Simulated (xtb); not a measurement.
# Si₂N₂H₄F₂: energy and gradient calculation

System: Si₂N₂H₄F₂.
Method: GFN2-xTB (xtb 6.7.1).

The geometry comes from this level: GFN2-xTB.

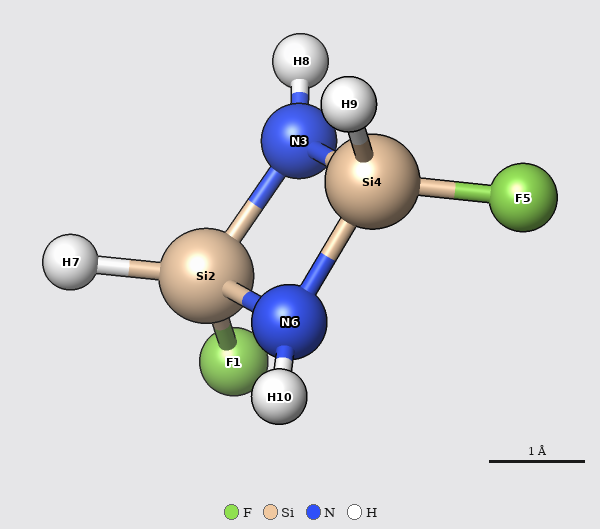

Figure 1. The structure (ball-and-stick view, seen at a tilt; atoms are numbered from 1 in the order of the input). Bond lengths as drawn: F–Si 1.60 Å, H–N 1.00 Å, H–Si 1.44 Å and N–Si 1.73 Å.

## Key numbers

- outcome: converged
- electrons treated: 36
- total energy: −21.002699 hartree
- dispersion energy: −0.006917 hartree
- basis functions: 40
- largest force: 0.012 eV/Å
- HOMO: −10.38 eV
- LUMO: −5.60 eV
- dipole moment: 3.01 D
- hardware: 1 thread of Intel Xeon @ 2.50GHz (Skylake/Cascade Lake), 64 GiB of memory available, shared host
- peak memory: 0.07 GiB

## Input file (struc.xyz)
```
10

F      0.479700    -1.161640    -2.227990
Si     0.795910    -0.698060    -0.726420
N     -0.502620    -0.972290     0.385190
Si    -0.736850     0.694990     0.788360
F     -2.187100     1.263930     0.410530
N      0.466260     0.975150    -0.425180
H      2.101830    -1.214820    -0.396370
H     -0.894110    -1.813210     0.762290
H     -0.464370     1.117060     2.140760
H      0.941340     1.808880    -0.711170
```

Command:
```bash
xtb struc.xyz --gfn 2 --json --grad | tee struc.out
```

## Log
```
* xtb version 6.7.1
   ID    Z sym.   atoms
    1    9 F      1, 5
    2   14 Si     2, 4
    3    7 N      3, 6
    4    1 H      7-10

           -------------------------------------------------
          |                Calculation Setup                |
           -------------------------------------------------

          program call               : xtb struc.xyz --gfn 2 --json --grad
          coordinate file            : struc.xyz
          omp threads                :                     1

           -------------------------------------------------
          |                 G F N 2 - x T B                 |
           -------------------------------------------------

      * Hamiltonian:
        H0-scaling (s, p, d)           1.850000    2.230000    2.230000
        zeta-weighting                 0.500000
      * Dispersion:
        s8                             2.700000
        a1                             0.520000
        a2                             5.000000
        s9                             5.000000
      * Repulsion:
        kExp                           1.500000    1.000000
        rExp                           1.000000
      * Coulomb:
        alpha                          2.000000
        third order                    shell-resolved
        anisotropic                    true
        a3                             3.000000
        a5                             4.000000
        cn-shift                       1.200000
        cn-exp                         4.000000
        max-rad                        5.000000

          ...................................................
          :                      SETUP                      :
          :.................................................:
          :  # basis functions                  40          :
          :  # atomic orbitals                  38          :
          :  # shells                           18          :
          :  # electrons                        36          :
          :  max. iterations                   250          :
          :  Hamiltonian                  GFN2-xTB          :
          :  restarted?                      false          :
          :  GBSA solvation                  false          :
          :  PC potential                    false          :
          :  electronic temp.          300.0000000     K    :
          :  accuracy                    1.0000000          :
          :  -> integral cutoff          0.2500000E+02      :
          :  -> integral neglect         0.1000000E-07      :
          :  -> SCF convergence          0.1000000E-05 Eh   :
          :  -> wf. convergence          0.1000000E-03 e    :
          :  Broyden damping             0.4000000          :
          :  net charge                          0          :
          :  unpaired electrons                  0          :
          ...................................................

 iter      E             dE          RMSdq      gap      omega  full diag
   1    -21.0781213 -0.210781E+02  0.730E+00    5.77       0.0  T
   2    -21.1413388 -0.632175E-01  0.413E+00    4.83       1.0  T
   3    -21.1451429 -0.380419E-02  0.212E+00    5.07       1.0  T
   4    -21.1485442 -0.340122E-02  0.101E+00    4.62       1.0  T
   5    -21.1472555  0.128862E-02  0.714E-01    5.01       1.0  T
   6    -21.1499073 -0.265174E-02  0.130E-01    4.81       1.0  T
   7    -21.1499524 -0.450735E-04  0.551E-02    4.76       1.0  T
   8    -21.1499666 -0.142183E-04  0.112E-02    4.78       2.8  T
   9    -21.1499673 -0.680540E-06  0.413E-03    4.78       7.7  T
  10    -21.1499672  0.103968E-06  0.560E-03    4.78       5.7  T
  11    -21.1499673 -0.184002E-06  0.107E-03    4.78      29.7  T
  12    -21.1499673 -0.481630E-08  0.328E-04    4.78      96.5  T
  13    -21.1499673 -0.602348E-09  0.957E-05    4.78     330.3  T

   *** convergence criteria satisfied after 13 iterations ***

         #    Occupation            Energy/Eh            Energy/eV
      -------------------------------------------------------------
         1        2.0000           -0.8648543             -23.5339
       ...           ...                  ...                  ...
        12        2.0000           -0.5008445             -13.6287
        13        2.0000           -0.4729000             -12.8683
        14        2.0000           -0.4569801             -12.4351
        15        2.0000           -0.4438674             -12.0782
        16        2.0000           -0.4311799             -11.7330
        17        2.0000           -0.4015264             -10.9261
        18        2.0000           -0.3814281             -10.3792 (HOMO)
        19                         -0.2058473              -5.6014 (LUMO)
        20                         -0.1556965              -4.2367
        21                         -0.1492858              -4.0623
        22                         -0.1263543              -3.4383
        23                         -0.1116373              -3.0378
       ...                                ...                  ...
        38                          1.1705372              31.8519
      -------------------------------------------------------------
                  HL-Gap            0.1755808 Eh            4.7778 eV
             Fermi-level           -0.2936377 Eh           -7.9903 eV

 SCC (total)                   0 d,  0 h,  0 min,  0.011 sec
 SCC setup                      ...        0 min,  0.000 sec (  0.768%)
 Dispersion                     ...        0 min,  0.000 sec (  0.352%)
 classical contributions        ...        0 min,  0.000 sec (  0.145%)
 integral evaluation            ...        0 min,  0.002 sec ( 14.301%)
 iterations                     ...        0 min,  0.006 sec ( 55.755%)
 molecular gradient             ...        0 min,  0.003 sec ( 27.658%)
 printout                       ...        0 min,  0.000 sec (  0.924%)

         :::::::::::::::::::::::::::::::::::::::::::::::::::::
         ::                     SUMMARY                     ::
         :::::::::::::::::::::::::::::::::::::::::::::::::::::
         :: total energy             -21.002698907953 Eh    ::
         :: gradient norm              0.000457219972 Eh/a0 ::
         :: HOMO-LUMO gap              4.777797372410 eV    ::
         ::.................................................::
         :: SCC energy               -21.149961557223 Eh    ::
         :: -> isotropic ES            0.079813345131 Eh    ::
         :: -> anisotropic ES          0.003270882066 Eh    ::
         :: -> anisotropic XC         -0.001139895724 Eh    ::
         :: -> dispersion             -0.006916926679 Eh    ::
         :: repulsion energy           0.147262649269 Eh    ::
         :: add. restraining           0.000000000000 Eh    ::
         :: total charge               0.000000000000 e     ::
         :::::::::::::::::::::::::::::::::::::::::::::::::::::

           -------------------------------------------------
          |                Property Printout                |
           -------------------------------------------------

    * Orbital Energies and Occupations

         #    Occupation            Energy/Eh            Energy/eV
      -------------------------------------------------------------
         1        2.0000           -0.8648543             -23.5339
       ...           ...                  ...                  ...
         6        2.0000           -0.5599600             -15.2373
         7        2.0000           -0.5253851             -14.2965
         8        2.0000           -0.5112102             -13.9107
         9        2.0000           -0.5110747             -13.9071
        10        2.0000           -0.5106879             -13.8965
        11        2.0000           -0.5096294             -13.8677
        12        2.0000           -0.5008445             -13.6287
        13        2.0000           -0.4729000             -12.8683
        14        2.0000           -0.4569801             -12.4351
        15        2.0000           -0.4438674             -12.0782
        16        2.0000           -0.4311799             -11.7330
        17        2.0000           -0.4015264             -10.9261
        18        2.0000           -0.3814281             -10.3792 (HOMO)
        19                         -0.2058473              -5.6014 (LUMO)
        20                         -0.1556965              -4.2367
        21                         -0.1492858              -4.0623
        22                         -0.1263543              -3.4383
        23                         -0.1116373              -3.0378
        24                         -0.0535624              -1.4575
        25                         -0.0278868              -0.7588
        26                         -0.0174062              -0.4736
        27                          0.0103980               0.2829
        28                          0.0490623               1.3351
        29                          0.0831260               2.2620
       ...                                ...                  ...
        38                          1.1705372              31.8519
      -------------------------------------------------------------
                  HL-Gap            0.1755808 Eh            4.7778 eV
             Fermi-level           -0.2936377 Eh           -7.9903 eV

     #   Z          covCN         q      C6AA      α(0)
     1   9 F        0.705    -0.258    11.868     4.068
     2  14 Si       4.039     0.617    93.879    18.528
     3   7 N        2.509    -0.442    31.610     8.350
     4  14 Si       4.039     0.617    93.879    18.528
     5   9 F        0.705    -0.258    11.868     4.068
     6   7 N        2.509    -0.441    31.596     8.348
     7   1 H        0.923    -0.063     4.427     3.290
     8   1 H        0.861     0.146     1.430     1.873
     9   1 H        0.923    -0.063     4.431     3.292
    10   1 H        0.861     0.145     1.434     1.876

 Mol. C6AA /au·bohr⁶  :       1884.748303
 Mol. C8AA /au·bohr⁸  :      69842.664543
 Mol. α(0) /au        :         72.218720

Wiberg/Mayer (AO) data.
largest (>0.10) Wiberg bond orders for each atom

 ---------------------------------------------------------------------------
     #   Z sym  total        # sym  WBO       # sym  WBO       # sym  WBO
 ---------------------------------------------------------------------------
     1   9 F    1.206 --     2 Si   1.081
     2  14 Si   4.010 --     1 F    1.081     3 N    1.038     6 N    1.037
                             7 H    0.865
     3   7 N    3.280 --     2 Si   1.038     4 Si   1.038     8 H    0.969
     4  14 Si   4.010 --     5 F    1.081     3 N    1.038     6 N    1.038
                             9 H    0.865
     5   9 F    1.206 --     4 Si   1.081
     6   7 N    3.279 --     4 Si   1.038     2 Si   1.037    10 H    0.970
     7   1 H    0.996 --     2 Si   0.865
     8   1 H    0.979 --     3 N    0.969
     9   1 H    0.996 --     4 Si   0.865
    10   1 H    0.979 --     6 N    0.970
 ---------------------------------------------------------------------------

Topologies differ in total number of bonds
Writing topology from bond orders to xtbtopo.mol

molecular dipole:
                 x           y           z       tot (Debye)
 q only:        0.750      -0.047       0.799
   full:        0.811      -0.051       0.862       3.011
molecular quadrupole (traceless):
                xx          xy          yy          xz          yz          zz
 q only:       -0.941       2.465       2.309      -0.620      -1.998      -1.368
  q+dip:       -1.399       4.073       3.460      -0.463      -3.346      -2.061
   full:       -1.873       4.174       4.666      -2.293      -3.205      -2.793

           -------------------------------------------------
          | TOTAL ENERGY              -21.002698907953 Eh   |
          | GRADIENT NORM               0.000457219972 Eh/α |
          | HOMO-LUMO GAP               4.777797372410 eV   |
           -------------------------------------------------

------------------------------------------------------------------------
------------------------------------------------------------------------
 total:
 *  cpu-time:     0 d,  0 h,  0 min,  0.022 sec
 * ratio c/w:     0.999 speedup
 SCF:
 *  cpu-time:     0 d,  0 h,  0 min,  0.012 sec
 * ratio c/w:     1.000 speedup
```

## Standard error
```
normal termination of xtb
```

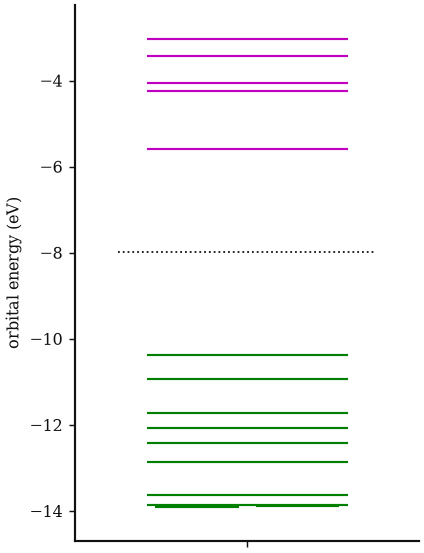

Figure 2. Orbital energies near the frontier; the dotted line parts filled from empty levels, and levels within 0.02 eV of each other stand side by side. Highest filled −10.38 eV, lowest empty −5.60 eV, 4.78 eV apart.

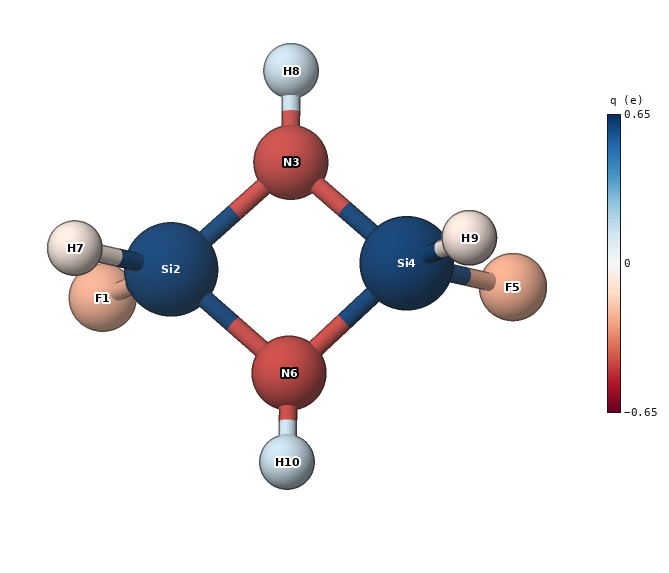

Figure 3. Mulliken charges, as the colour of each atom (ball-and-stick view, seen at a tilt; atoms are numbered from 1 in the order of the input). By element: F −0.26, Si +0.62, N −0.44 and H −0.06 to +0.15 e.
